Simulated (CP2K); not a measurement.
# Near-edge X-ray absorption of 2-formylthiophene by TDDFT, part 3 of 3

Wanted: line positions and strengths at the C K edge of 2-formylthiophene.

CP2K 2026.2; core excitations of 2-formylthiophene by linear-response TDDFT with core-valence separation.

So far. Step 4 (GW2X correction, C K edge): Against PBEh(45%) in aug-cc-pVDZ, the leading lines move by +6.49 eV (C2, to 288.14), +4.97 eV (C3, to 286.60), +5.62 eV (C4, to 286.64), +5.65 eV (C5, to 287.44) and +5.11 eV (C6, to 286.54). Step 5 (Another basis, C K edge): Against PBEh(45%) in aug-cc-pVDZ, the leading lines move by -0.23 eV (C2, to 281.42), -0.23 eV (C3, to 281.40), -0.21 eV (C4, to 280.81), -0.25 eV (C5, to 281.54) and -0.26 eV (C6, to 281.17).

### 6. Full TDDFT, C K edge

Level of this step: core excitations by linear-response TDDFT with core-valence separation, all-electron GAPW, PBEh(45%) (CP2K).

Changed: the Tamm–Dancoff approximation dropped. The orbitals of the earlier run with this functional and basis are copied in, so most of the SCF is skipped.

The input, run.inp:

```
&GLOBAL
  PROJECT mol
  RUN_TYPE ENERGY
  PRINT_LEVEL LOW
  PREFERRED_DIAG_LIBRARY SCALAPACK
&END GLOBAL
&FORCE_EVAL
  &DFT
    BASIS_SET_FILE_NAME EMSL_BASIS_SETS
    POTENTIAL_FILE_NAME POTENTIAL
    AUTO_BASIS RI_XAS MEDIUM
    CHARGE 0
    &MGRID
      CUTOFF 300
      REL_CUTOFF 50
      NGRIDS 5
    &END MGRID
    &QS
      METHOD GAPW
    &END QS
    &POISSON
      PERIODIC NONE
      PSOLVER WAVELET
    &END POISSON
    &SCF
      SCF_GUESS RESTART
      EPS_SCF 1.0E-07
      MAX_SCF 60
    &END SCF
    &XC
      &XC_FUNCTIONAL
        &HYB_GGA_XC_PBEH
          _BETA 0.45
        &END HYB_GGA_XC_PBEH
      &END XC_FUNCTIONAL
      &HF
        FRACTION 0.45
        &MEMORY
          MAX_MEMORY 4800
        &END MEMORY
      &END HF
    &END XC
    &XAS_TDP
      &DONOR_STATES
        DEFINE_EXCITED BY_INDEX
        ATOM_LIST 2 3 4 5 6
        STATE_TYPES 1s 1s 1s 1s 1s
        N_SEARCH 11
        LOCALIZE
      &END DONOR_STATES
      TAMM_DANCOFF F
      N_EXCITED 30
      GRID C 150 200
      &KERNEL
        RI_REGION 3
        &XC_FUNCTIONAL
          &HYB_GGA_XC_PBEH
            _BETA 0.45
          &END HYB_GGA_XC_PBEH
        &END XC_FUNCTIONAL
        &EXACT_EXCHANGE
          FRACTION 0.45
        &END EXACT_EXCHANGE
      &END KERNEL
    &END XAS_TDP
    &LOCALIZE
    &END LOCALIZE
  &END DFT
  &SUBSYS
    &CELL
      ABC 14 14 14
      PERIODIC NONE
    &END CELL
    &TOPOLOGY
      &CENTER_COORDINATES
      &END CENTER_COORDINATES
    &END TOPOLOGY
    &COORD
      O     2.868112    1.047159    0.556888
      C     2.150984    0.165534    0.083989
      C     0.696489    0.170204    0.098831
      C    -0.152006   -0.792734   -0.434070
      C    -1.518285   -0.476189   -0.257932
      C    -1.687797    0.725269    0.406032
      S    -0.201052    1.467576    0.816464
      H     2.595412   -0.732291   -0.411750
      H     0.217948   -1.688250   -0.930778
      H    -2.345491   -1.093448   -0.600798
      H    -2.624315    1.207172    0.673124
    &END COORD
    &KIND O
      BASIS_SET aug-cc-pVDZ
      POTENTIAL ALL
    &END KIND
    &KIND C
      BASIS_SET aug-cc-pVDZ
      POTENTIAL ALL
    &END KIND
    &KIND S
      BASIS_SET aug-cc-pVDZ
      POTENTIAL ALL
    &END KIND
    &KIND H
      BASIS_SET aug-cc-pVDZ
      POTENTIAL ALL
    &END KIND
  &END SUBSYS
&END FORCE_EVAL
```

Launch:

```sh
OMP_NUM_THREADS=2 cp2k.psmp -i run.inp -o run.out
```

Numbers of over 12 decimals in the logs are rounded to 6 here.

The program printed:

```text
 [... SCF ...]
 Total energy:                                              -665.967038
 [...]
  # Start of calculations for donor state of type 1s for atom   4 of kind C
    The following localized MO(s) have been associated with the donor state(s)
    based on the overlap with the components of a minimal STO basis:
                                             Spin   MO index     overlap(sum)
                                                1          6          0.97503
[...]
Mulliken population analysis retricted to the associated MO(s) yields:
                                                  Spin  MO index     charge
                                                     1         5      0.981
    Calculations done:
    First singlet XAS excitation energy (eV):                281.626784
  !===========================================================================!
  !     End of TDDFPT driven X-rays absorption spectroscopy calculations      !
  !===========================================================================!
 ENERGY| Total FORCE_EVAL ( QS ) energy [hartree]           -665.967038
```

Wall time 50 s (2 threads of Arm Neoverse V1, shared host); peak memory 2.4 GiB; 89 s of CPU time.

Against PBEh(45%) in aug-cc-pVDZ, the leading lines stay where they were.

### 7. A changed run, C K edge

In this try the input is made faulty on purpose, to show what that does.

The input, run.inp:

```
&GLOBAL
  PROJECT mol
  RUN_TYPE ENERGY
  PRINT_LEVEL LOW
  PREFERRED_DIAG_LIBRARY SCALAPACK
&END GLOBAL
&FORCE_EVAL
  &DFT
    BASIS_SET_FILE_NAME EMSL_BASIS_SETS
    POTENTIAL_FILE_NAME POTENTIAL
    AUTO_BASIS RI_XAS MEDIUM
    CHARGE 0
    &MGRID
      CUTOFF 300
      REL_CUTOFF 50
      NGRIDS 5
    &END MGRID
    &QS
      METHOD GAPW
    &END QS
    &POISSON
      PERIODIC NONE
      PSOLVER WAVELET
    &END POISSON
    &SCF
      SCF_GUESS ATOMIC
      EPS_SCF 1.0E-07
      MAX_SCF 60
    &END SCF
    &XC
      &XC_FUNCTIONAL
        &HYB_GGA_XC_PBEH
          _BETA 0.45
        &END HYB_GGA_XC_PBEH
      &END XC_FUNCTIONAL
      &HF
        FRACTION 0.45
        &MEMORY
          MAX_MEMORY 4800
        &END MEMORY
      &END HF
    &END XC
    &XAS_TDP
      &DONOR_STATES
        DEFINE_EXCITED BY_INDEX
        ATOM_LIST 2 3 4 5 6
        STATE_TYPES 1s 1s 1s 1s 1s
        N_SEARCH 11
        LOCALIZE
      &END DONOR_STATES
      TAMM_DANCOFF T
      N_EXCITED 30
      GRID C 150 200
      &KERNEL
        RI_REGION 3
        &XC_FUNCTIONAL
          &HYB_GGA_XC_PBEH
            _BETA 0.45
          &END HYB_GGA_XC_PBEH
        &END XC_FUNCTIONAL
        &EXACT_EXCHANGE
          FRACTION 0.45
        &END EXACT_EXCHANGE
      &END KERNEL
    &END XAS_TDP
    &LOCALIZE
    &END LOCALIZE
  &END DFT
  &SUBSYS
    &CELL
      ABC 14 14 14
      PERIODIC NONE
    &END CELL
    &TOPOLOGY
      &CENTER_COORDINATES
      &END CENTER_COORDINATES
    &END TOPOLOGY
    &COORD
      O     2.868112    1.047159    0.556888
      C     2.150984    0.165534    0.083989
      C     0.696489    0.170204    0.098831
      C    -0.152006   -0.792734   -0.434070
      C    -1.518285   -0.476189   -0.257932
      C    -1.687797    0.725269    0.406032
      S    -0.201052    1.467576    0.816464
      H     2.595412   -0.732291   -0.411750
      H     0.217948   -1.688250   -0.930778
      H    -2.345491   -1.093448   -0.600798
      H    -2.624315    1.207172    0.673124
    &END COORD
    &KIND O
      BASIS_SET 3-21G*
      POTENTIAL ALL
    &END KIND
    &KIND C
      BASIS_SET 3-21G*
      POTENTIAL ALL
    &END KIND
    &KIND S
      BASIS_SET 3-21G*
      POTENTIAL ALL
    &END KIND
    &KIND H
      BASIS_SET 3-21G*
      POTENTIAL ALL
    &END KIND
  &END SUBSYS
&END FORCE_EVAL
```

The program printed:

```text
 [... SCF ...]
 Total energy:                                              -662.497896
 [...]
  # Start of calculations for donor state of type 1s for atom   4 of kind C
    The following localized MO(s) have been associated with the donor state(s)
    based on the overlap with the components of a minimal STO basis:
                                             Spin   MO index     overlap(sum)
                                                1          6          0.98897
[...]
Mulliken population analysis retricted to the associated MO(s) yields:
                                                  Spin  MO index     charge
                                                     1         5      0.992
    Calculations done:
    First singlet XAS excitation energy (eV):                280.310490
  !===========================================================================!
  !     End of TDDFPT driven X-rays absorption spectroscopy calculations      !
  !===========================================================================!
 ENERGY| Total FORCE_EVAL ( QS ) energy [hartree]           -662.497896
```

Wall time 52 s (2 threads); peak memory 1.5 GiB.

The input has a fault: the basis is far too small. Against PBEh(45%) in aug-cc-pVDZ, the leading lines move by -1.18 eV (C2, to 280.47), -1.32 eV (C3, to 280.31), -1.29 eV (C4, to 279.73), -1.32 eV (C5, to 280.47) and -1.43 eV (C6, to 280.00); the strength of C2's goes from 0.0605 to 0.0559. The next line of C2 over the strength cut lies 4.67 eV higher, against 4.75.

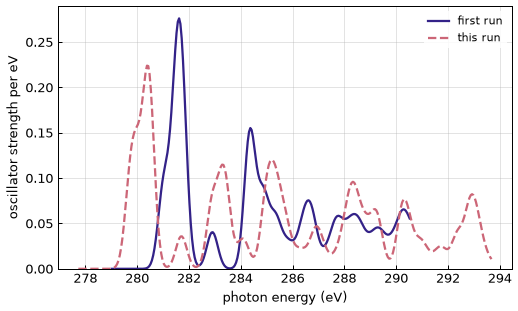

This run beside the first.

### 8. The C K edge level by level

```csv
level,exact exchange (%),C2 (eV),C3 (eV),C4 (eV),C5 (eV),C6 (eV)
PBEh(45%),45,281.65,281.63,281.02,281.79,281.43
PBEh(45%) + GW2X,45,288.14,286.60,286.64,287.44,286.54
```

Leading lines.

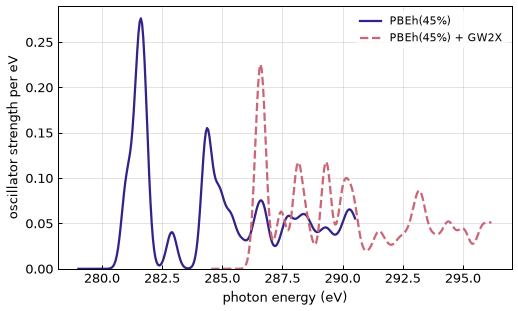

The spectrum at each level.

### 9. Summary of results

```
C 1s ionisation energy, PBEh(45%) + GW2X  : C2 295.23, C3 292.27, C4 292.62, C5 292.38 and C6 292.64 eV
C K edge, leading lines, PBEh(45%) + GW2X : C2 288.14 eV, C3 286.60 eV, C4 286.64 eV, C5 287.44 eV and C6 286.54 eV
```

**Reading.** At PBEh(45%) + GW2X the leading lines run from C6 (bonded to C, S and H) to C2 (bonded to C, O and H) over 1.60 eV. Not shown: PBE at the C K edge, which gave a spurious low root or one that runs against the share of exact exchange. Lines are vertical, at one geometry, with no vibrational structure. GW2X ionisation energies and lines can be off by 1 to 2 eV either way, and a good line position may hide errors that cancel. These values hold no scalar relativity, about 0.1 eV for C 1s. Rydberg lines, and the discretised continuum above threshold, depend on the basis and the box.

[Banner, clock and machine lines of the logs are left out without a mark of their own.]

[Logs are printed without paths, hosts, clocks, repeated set-up lines and the standing remarks that a program may print on its own settings, such as how far it seeks lower states.]

[Hosts, paths, dates, database ids (printed as entryN), source tags and the programs' standing remarks are cut or masked in the printed files.]
